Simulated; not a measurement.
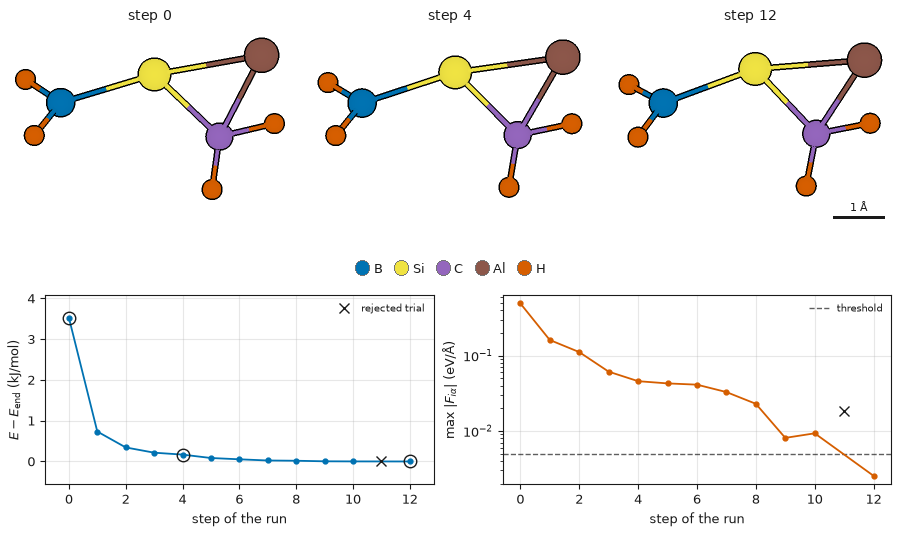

Frames of a relaxation of CH4AlBSi, marked on the history of the run. A ball-and-stick model, seen at a tilt.



Theory: RKS PBE0-D4/def2-TZVP. (force threshold 0.005 eV/Å; at most 200 steps)

Describe the path.

The largest move after the best rigid fit is that of an H atom, 0.16 Å. Largest moves by element: H 0.16 Å, Si 0.11 Å, Al 0.11 Å, C 0.09 Å, B 0.05 Å. Among the contacts that change: Al–C 2.321 → 2.259 Å, B–H 1.217 → 1.196 Å, C–H 1.106 → 1.088 Å, C–H 1.126 → 1.110 Å. Among the angles between lasting bonds that change: B–Si–C 118.4° → 111.7°, Al–C–H 152.2° → 147.7°, B–Si–Al 155.0° → 152.9°. After 11 accepted moves (12 points after the start) the energy has fallen by 3.53 kJ/mol. The largest force component goes from 0.49 to 0.0025 eV/Å. The line search rejected the trial step at point 11 of the run, counted from 0. The run took 59 s on 2 threads of Arm Neoverse V1 (shared host). From step 0 to 4: H atoms move most (0.08 Å), energy −3.36 kJ/mol. From step 4 to 12: an H atom moves most (0.08 Å), energy −0.17 kJ/mol.

```csv
step,"E − E(0), kJ/mol","largest force component, eV/Å",note
0,0.00,0.4932,
1,-2.79,0.1613,
2,-3.18,0.1115,
3,-3.31,0.0613,
4,-3.36,0.0458,
5,-3.44,0.0428,
6,-3.47,0.0412,
7,-3.50,0.0329,
8,-3.51,0.0230,
9,-3.52,0.0081,
10,-3.52,0.0093,
11,-3.52,0.0183,rejected
12,-3.53,0.0025,
```
